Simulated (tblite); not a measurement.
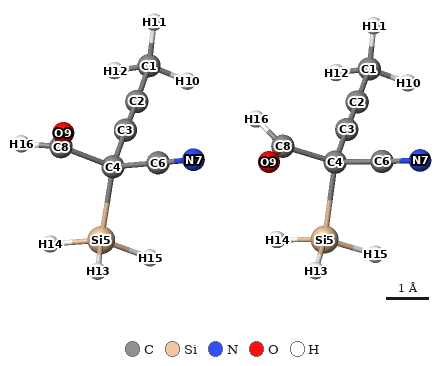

Two geometries of C6H7NOSi, drawn at one scale. One is the start of a relaxation, the other its converged end. Style: ball-and-stick. Shown from a free direction.

Level of theory: tblite, GFN2-xTB geometry optimisation, gas phase. 

Which one is relaxed?

Answer. The right one is the relaxed one. Over 81 geometry steps the energy falls by 0.433 eV. The largest move after the best rigid fit is that of O9, 0.81 Å. Largest moves by element: O 0.81 Å, H 0.68 Å, N 0.15 Å, C 0.13 Å, Si 0.07 Å. Some distances before and after: C4–Si5 1.865 → 1.960 Å, C8–O9 1.246 → 1.200 Å, C4–C6 1.474 → 1.435 Å, C1–C2 1.477 → 1.444 Å. Bond angles that change, for instance: C4–C8–H16 123.3° → 112.9°, C4–C8–O9 118.3° → 125.2°, C3–C4–C8 108.6° → 113.7°. Groups turn about C4–C8 by about 45°.

Timing: the GFN2-xTB geometry optimisation behind this (16 atoms in its input) took 0.62 s of wall time on one thread of Arm Neoverse V1, with a peak memory of 0.18 GiB. The host was shared with other jobs.
